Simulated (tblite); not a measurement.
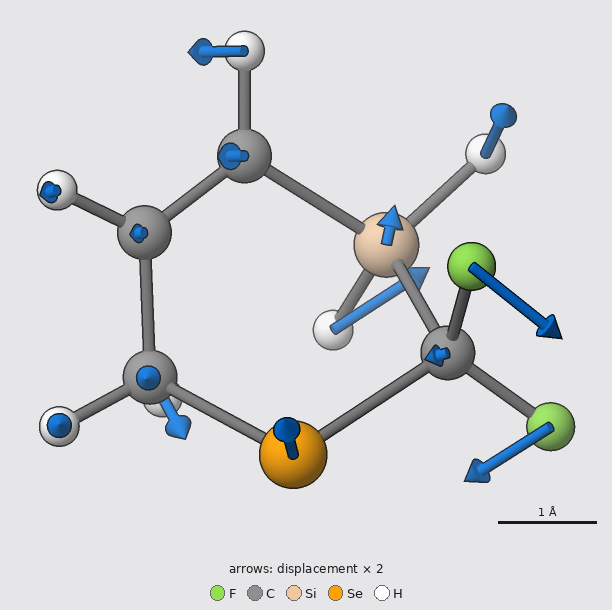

This is a relaxation of C4H6F2SeSi. The starting structure is drawn; blue arrows show the displacements, 2 times their true length. The two geometries are superimposed by the best rigid fit.

A ball-and-stick model, seen at a tilt.

Level of theory: GFN2-xTB geometry optimisation, gas phase in tblite. 

Q: What did the optimiser do to the structure, and how much energy did it gain?

A: After 79 geometry steps the energy has fallen by 0.553 eV. An H atom moves most after the best rigid fit: 0.64 Å. By element the largest moves are H 0.64 Å, F 0.63 Å, Se 0.43 Å, C 0.25 Å, Si 0.21 Å. Among the contacts that change: Se–Si 3.034 → 3.364 Å, C–Si 1.876 → 1.962 Å, C–Se 1.954 → 2.000 Å, C–F 1.407 → 1.361 Å. Among the angles between lasting bonds that change: Si–C–Se 104.2° → 117.0°, F–C–F 114.3° → 104.6°, C–Se–C 104.0° → 96.0°. Among other motions, torsion angles change about C–Si by about 35°, C–Se by about 25°, C–Si by about 20°. The run took 0.47 s on 1 thread of Arm Neoverse V2, with other jobs on the host.
